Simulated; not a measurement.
**Geometry relaxation, with input and output: BAs**

System: BAs (F-43m, 2 atoms in the cell).
Method: DFT, r2SCAN, plane waves, PAW.

The structure was built on a prototype by a generator; it need not be a known phase. The run did not end well.

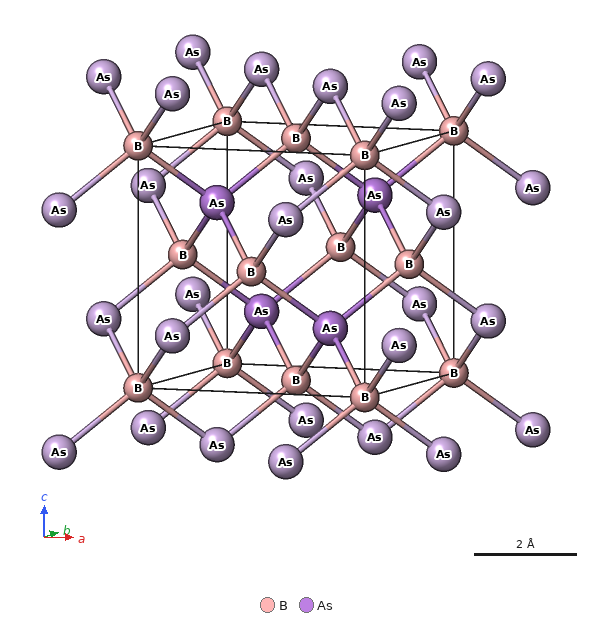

*The structure as given in the input (ball-and-stick view of the cell 4 times as large as that of the calculation, set on its symmetry axes, seen slightly off an axis; neighbours outside the cell are drawn fainter).*

Near neighbours in the crystal (not all of them lie inside the picture): B has 4 As at 2.08 Å; As has 4 B at 2.08 Å.

The input
```yaml
crystal:
  lattice:
    - [0.0, 2.4061959241, 2.4061959241]
    - [2.4061959241, 0.0, 2.4061959241]
    - [2.4061959241, 2.4061959241, 0.0]
  atoms:
    - { symbol: B, position: [0.0, 0.0, 0.0] }
    - { symbol: As, position: [0.25, 0.25, 0.25] }
kpoints:
  mp_grid: { grid: [15, 14, 16] }
scf:
  occupations: { method: fermi_dirac, width: 0.1 }
  max_iter: 75
hamiltonian:
  xc: r2scan
  pseudopotentials: { kind: paw }
output:
  forces: true
  stress: true
relax:
  f_tol: 0.005
  max_steps: 40
  cell: {}
```

Run on 1 thread of Arm Neoverse V2, 24 GiB of memory available, shared host.

Run as:
```bash
dft run input.yaml --threads 1 --pin off --max-ram 2048MiB --backend cpu --events-out ev --progress --plain --runs-dir out
```

What the program printed
```
Warning: crystal.symmetry: narrowed to the stabiliser of the k-point mesh — unitary ops 24 → 1; excluded 23 operations that carry a point of the 15×14×16 mesh (shift [0, 0, 0]) off the mesh (the run samples exactly the mesh kpoints.mp_grid names, as under crystal.symmetry.detect: false, and its converged state has the mesh's symmetry, not the crystal's; ε∞, the Born charges and the force constants of a linear response (`dielectric:` by the response, `phonons.method: dfpt`) are averaged over those of the crystal's operations that the state keeps within a tolerance, where `mesh_tensors`, `unaveraged_element` or `gamma_mean_max_change_ev_ang2` stands beside them; a row that `dielectric.field_direction` solves alone is averaged likewise, with nothing beside; a Γ-centred mesh of equal divisions is mapped onto itself by every operation and keeps the whole group, as does a half-shifted one under kpoints.further_shifts: images)
The last accepted step is kept in [file] (removed where the run ends without a failure and the disk answers)
Engine: dft, aarch64-unknown-linux-gnu
Pseudopotentials: kind: paw
Pseudopotential: B, paw, valence charge 3, recommended cutoff 500 eV (meta_gga), B.paw
Pseudopotential: As, paw, valence charge 15, recommended cutoff 500 eV (meta_gga), As.paw
Functional definition: r2SCAN
  parameter k0 = 0.174
  parameter k1 = 0.065
  parameter a1 = 4.9479
  exchange = r2scan_x(k0 = k0, k1 = k1, a1 = a1)
  correlation = r2scan_c
Crystal: 2 atoms, lattice volume = 27.863 Å³
Basis set: ecut = 500 eV, 725 PW (Γ), exchange–correlation on 100×100×100 points (64 copies of the dense FFT grid, shifted against one another)
Bands: 13, of which v1, the nominal top of the filled ones, is band 9 counted from 1 (8 counted from 0)
Symmetry: 1 space group operations
k-points: 1682 of 3360 (time reversal used)
Non-local potential: B, projectors of the file, l = 0: 2, l = 1: 2, l = 2: 1
Non-local potential: As, projectors of the file, l = 0: 2, l = 1: 2, l = 2: 3, l = 3: 1
PAW form: soft (Blöchl's): semilocal exchange-correlation on the pseudo side does not see the compensation charge
PAW frozen core: B, regenerated for the run's functional (the file was generated under x = pbe(κ = 0.804, μ = 0.2195149727645171), c = pbe(β = 0.06672455060314922))
PAW frozen core: As, regenerated for the run's functional (the file was generated under x = pbe(κ = 0.804, μ = 0.2195149727645171), c = pbe(β = 0.06672455060314922))
PAW one-centre angular grid: B, 302 points (default); XC on 160 Gauss nodes
PAW one-centre angular grid: As, 590 points (default); XC on 160 Gauss nodes
Initial density: superposition of atomic densities (neutral atoms: chi_scale 0, normalization atom), corrected by the library's trained network
Initial wavefunctions: pseudopotential atomic-orbital guess
Functional: x = r2scan, c = r2scan; τ floored in thin density (d = 2e-4 eV/Å³)
SCF iter   1: F=—  HF=-5021.315251 eV  |F-HF|=—  |Δ(HF+E_count)|=         —  Δρ=5.87e-3  dr2=1.08e-2  dr2_τ=8.92e-2  ethr=1.77e-3  ⟨swp⟩=5.2  Hψ=127193  notcnv=0
preconditioner: auto → none  [insulator: Δε(μ)=1.400 eV  Ē_g=13.012 eV  σ=0.100 eV  W_gap=1.00  n_scr=8 (ndim 8)  ℏωp=19.9 eV  f_vac=0.001  D(μ)=0.00/eV (n_scr^D=0)  ε∞_Penn≈3.3]
SCF iter   2: F=—  HF=-5021.338183 eV  |F-HF|=—  |Δ(HF+E_count)|=   2.29e-2  Δρ=2.38e-3  dr2=8.65e-4  dr2_τ=1.17e-4  ethr=6.00e-5  ⟨swp⟩=2.0  Hψ=57188  notcnv=0
SCF iter   3: F=—  HF=-5021.338239 eV  |F-HF|=—  |Δ(HF+E_count)|=   5.54e-5  Δρ=1.29e-3  dr2=2.06e-4  dr2_τ=3.05e-6  ethr=4.80e-6  ⟨swp⟩=2.0  Hψ=37004  notcnv=0
SCF iter   4: F=—  HF=-5021.338299 eV  |F-HF|=—  |Δ(HF+E_count)|=   6.04e-5  Δρ=1.20e-4  dr2=2.03e-6  dr2_τ=9.85e-8  ethr=1.14e-6  ⟨swp⟩=1.0  Hψ=21866  notcnv=0
SCF iter   5: F=—  HF=-5021.338299 eV  |F-HF|=—  |Δ(HF+E_count)|=   7.94e-8  Δρ=1.90e-5  dr2=5.05e-8  dr2_τ=2.69e-9  ethr=1.13e-8  ⟨swp⟩=2.0  Hψ=26929  notcnv=0
SCF iter   6: F=-5021.338299 eV  HF=-5021.338299 eV  |F-HF|=1.75e-9  |Δ(HF+E_count)|=   4.75e-9  Δρ=7.54e-6  dr2=1.01e-8  dr2_τ=3.00e-10  ethr=2.81e-10  ⟨swp⟩=2.0  Hψ=72305  notcnv=0
SCF 1 converged in 6 iterations: F = -5021.338299 eV  dr2 = 1.01e-8
  greatest PAW one-centre occupation: 0.999 electrons in one spin orbital (limit 2), on the As atom at site 1 (counted from 0), in its partial waves of l = 2
relax step   1: F+E_penalty+E_count = -5021.33829910 eV  Δ(F+E_penalty+E_count) = +0.000e0 eV  max|allowed force component| = 3.036e-6 eV/Å  Δτ_max = 0.0000 Å  P = -2.423 GPa  Ω = 27.863 Å³  (6 SCF iters, dr2 threshold 1.00e-7 eV, accepted)
Crystal: 2 atoms, lattice volume = 27.486 Å³
Initial density: handed on by an earlier stage of this run
Initial wavefunctions: those handed on with the density
iter 1 solved again at ethr=7.81e-6 eV; its pass at ethr=3.10e-3 eV (dr2=1.41e-3 eV) is discarded
SCF iter   1: F=—  HF=-5021.341442 eV  |F-HF|=—  |Δ(HF+E_count)|=         —  Δρ=1.82e-3  dr2=1.35e-3  dr2_τ=3.36e-4  ethr=7.81e-6  ⟨swp⟩=1.0  Hψ=129589  notcnv=0
```

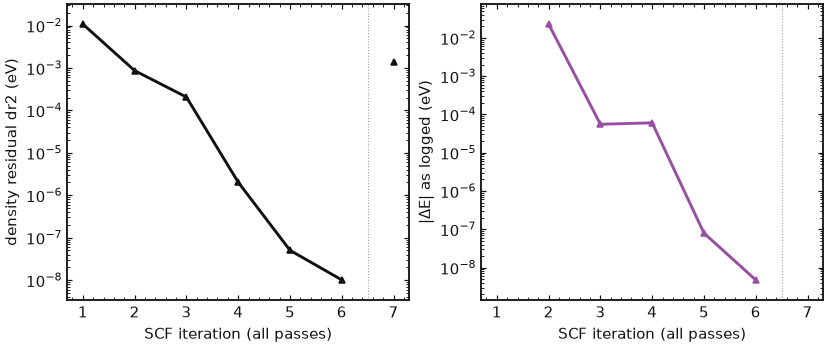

*Convergence of the self-consistent field: density residual dr2 and size of the energy change against the SCF iteration. Dotted lines part the SCF passes that the log prints in full.*

```
preconditioner: auto → none  [insulator: Δε(μ)=1.422 eV  Ē_g=13.098 eV  σ=0.100 eV  W_gap=1.00  n_scr=8 (ndim 8)  ℏωp=20.0 eV  f_vac=0.001  D(μ)=0.00/eV (n_scr^D=0)  ε∞_Penn≈3.3]
```

What the run reported

```json
{"quantity": "outcome", "value": "stopped at the time limit"}
{"quantity": "space group (tolerance 0.01 Å)", "value": "F-43m (216)"}
{"quantity": "wall time", "value": "2.3 min"}
{"quantity": "peak memory", "value": "1.2 GiB"}
```

What went wrong

This input holds a deliberate fault: a mesh that breaks the symmetry (`kpoints.mp_grid.grid`). The mesh lacks the symmetry of the lattice, so spurious forces and shear stress can appear. The run was cut off by its time limit, so the output is incomplete. Notes on the run: the k-point mesh lowers the symmetry that the run can use.
